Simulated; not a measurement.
Consider Al₂SnS₄.

Input file:

```
crystal:
  lattice:
    - [6.4973495219, 0.0, 0.0]
    - [0.0, 6.4973495219, 0.0]
    - [0.0, 0.0, 3.2226777067]
  atoms:
    - { symbol: Al, position: [0.5, 0.0, 0.5] }
    - { symbol: Al, position: [0.0, 0.5, 0.5] }
    - { symbol: Sn, position: [0.0, 0.0, 0.0] }
    - { symbol: S, position: [0.2648564871, 0.7351435129, 0.0] }
    - { symbol: S, position: [0.2648564871, 0.2648564871, 0.0] }
    - { symbol: S, position: [0.7351435129, 0.7351435129, 0.0] }
    - { symbol: S, position: [0.7351435129, 0.2648564871, 0.0] }
kpoints:
  mp_grid: { grid: [4, 4, 8] }
  band_path:
    path:
      - [0.0, 0.0, 0.0]
      - [0.0, 0.5, 0.0]
      - [0.5, 0.5, 0.0]
      - [0.0, 0.0, 0.5]
      - [0.0, 0.5, 0.5]
      - [0.5, 0.5, 0.5]
    npoints: 1
hamiltonian:
  xc: r2scan
  dispersion: rvv10
scf:
  occupations: { method: fermi_dirac, width: 0.03 }
  n_extra_bands: 5
output:
  forces: true
  stress: true
  eigenvalues: true
  write_density: true
  write_potential: true
  elf: true
  volumetric_format: npy
```

Launched as:

```sh
dft run input.yaml --threads 4 --pin off --max-ram 4608MiB --backend cpu --events-out ev --progress --plain --runs-dir out
```

Below, planes, directions and counts refer to the conventional cell (a = 6.50 Å, b = 6.50 Å, c = 3.22 Å, α = 90.00°, β = 90.00°, γ = 90.00°).

Space group P4/mmm; a cell that goes back to a database of computed crystals (as listed there, or changed since), not necessarily the ambient phase; started from the K2PdCl4-123 prototype, which need not be the ambient phase.

Theory: DFT, r2SCAN+rVV10, plane waves, PAW.

Question: Predict the valence pseudo-density and electron localisation function between the atoms.

Answer: Sn–S (2.43 Å): the density is about 0.56 e/Å³ at the midpoint; the ELF peaks at about 0.85 in the valence shell of S, 0.8 Å from its nucleus, and is about 0.55 at the midpoint.
Al–S (2.81 Å): ρ at the midpoint is about 0.24 e/Å³; the ELF peaks at about 0.85 in the valence shell of S, 0.8 Å from its nucleus, and drops to about 0.60 between the two atoms.

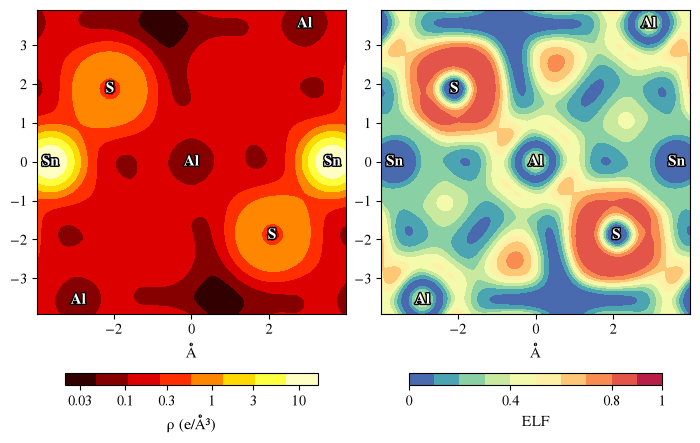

Computed valence pseudo-density and electron localisation function on the (111) plane of the conventional cell, in this order. 

In a PAW calculation such maps are meaningful between the atoms, not at the nuclei.

Time and hardware: the r2SCAN+rVV10 single point behind this (7 atoms in its input) needed 4.3 s (wall time) on 4 threads of AMD EPYC 9R45 (Zen 5), with a peak memory of 0.92 GiB. The host was shared, so the time is rough. The program was a development build.
